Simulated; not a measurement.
A ladder of methods for SiH4S (Si(SH)H3)

The species is SiH4S (6 atoms), meant as a singlet with charge 0. SMILES: `[H][Si]([H])([H])S`. The coordinates come from a GFN2-xTB relaxation.

```xyz
6

Si    0.2012   -0.0145   -0.5446
S     0.2537    0.0198    1.6015
H    -1.0568    0.0599    1.7952
H     1.6060   -0.0207   -0.9100
H    -0.5032    1.1806   -0.9902
H    -0.5009   -1.2251   -0.9520
```

Quantity: the energy change with the Si1–H6 bond stretched from 1.458 to 2.915 Å, in eV. The values are calculated.

```json
{"level": "SVWN5/STO-3G (restricted)", "kind": "LDA", "program": "unnamed code", "value (eV)": "5.39", "less FCI/STO-3G": "+0.87", "CPU time (all runs)": "1.8 s"}
{"level": "PBE/STO-3G (restricted)", "kind": "GGA", "program": "unnamed code", "value (eV)": "5.17", "less FCI/STO-3G": "+0.65", "CPU time (all runs)": "2.7 s"}
{"level": "r2SCAN0/STO-3G (restricted)", "kind": "hybrid meta-GGA", "program": "unnamed code", "value (eV)": "6.17", "less FCI/STO-3G": "+1.65", "CPU time (all runs)": "6.5 s"}
{"level": "wB97M-V/STO-3G (restricted)", "kind": "range-separated hybrid", "program": "unnamed code", "value (eV)": "6.33", "less FCI/STO-3G": "+1.81", "CPU time (all runs)": "41 s"}
{"level": "B2PLYP/STO-3G (restricted)", "kind": "double hybrid", "program": "unnamed code", "value (eV)": "5.79", "less FCI/STO-3G": "+1.27", "CPU time (all runs)": "3.5 s"}
{"level": "RPA@PBE/STO-3G (restricted)", "kind": "RPA", "program": "unnamed code", "value (eV)": "5.12", "less FCI/STO-3G": "+0.60", "CPU time (all runs)": "5 s"}
{"level": "CCSDTQ/STO-3G (restricted)", "kind": "coupled cluster or CI", "program": "unnamed code", "value (eV)": "4.52", "less FCI/STO-3G": "0.00", "CPU time (all runs)": "7.1 s"}
{"level": "FCI/STO-3G", "kind": "exact in the basis", "program": "unnamed code", "value (eV)": "4.52", "less FCI/STO-3G": "0.00", "CPU time (all runs)": "5.4 s"}
```

FCI/STO-3G is exact within its basis and frozen core, so for wave-function methods in that basis the difference is their error; functionals converge differently with the basis, so for them it is only a difference. The first shape isn't each level's own minimum. The values span 4.52 to 6.33 eV. All rows use very small basis sets, so even the best lies far from the true value. Times are those of the runs behind each value, whatever else they computed, on shared processors: orders of magnitude only.

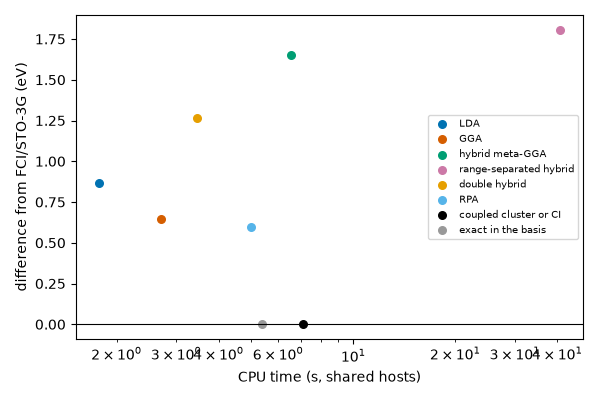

Difference from FCI/STO-3G against processor time, one point a level.
